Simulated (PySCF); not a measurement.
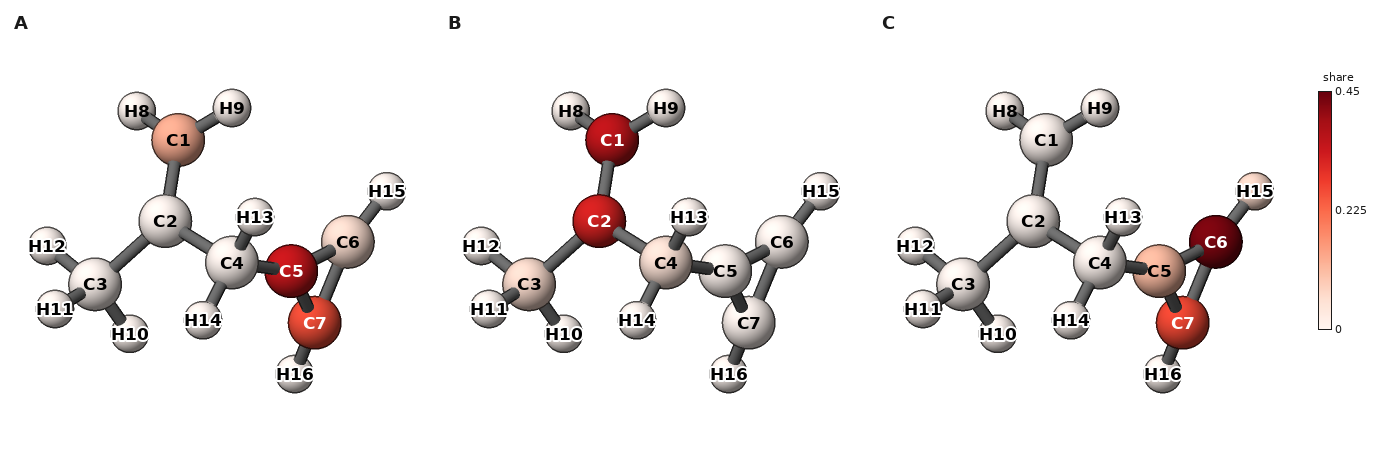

Each panel colours the atoms by their Löwdin share in one orbital (up to four of the largest shares; other atoms are shown as zero). The species has charge +1 and is a spin singlet. Geometry: a distorted geometry made from a computed GFN2-xTB structure, not a minimum. Level of theory: CAM-B3LYP/def2-SVPD (PySCF 2.14.0).

The panels show the HOMO, LUMO, LUMO+1, in some order. Which is which?

Answer. A: LUMO+1, −5.38 eV; C5 0.34, C7 0.26, C1 0.13, C6 0.06
B: HOMO, −12.98 eV; C1 0.35, C2 0.32, C3 0.06, C4 0.05
C: LUMO, −5.67 eV; C6 0.43, C7 0.26, C5 0.11, H15 0.06

Timing: the TDDFT CAM-B3LYP/def2-SVPD run behind this (16 atoms in its input) took 76 s of wall time on one thread of Arm Neoverse N1, with a peak memory of 0.97 GiB. The host was shared, so the time is rough.
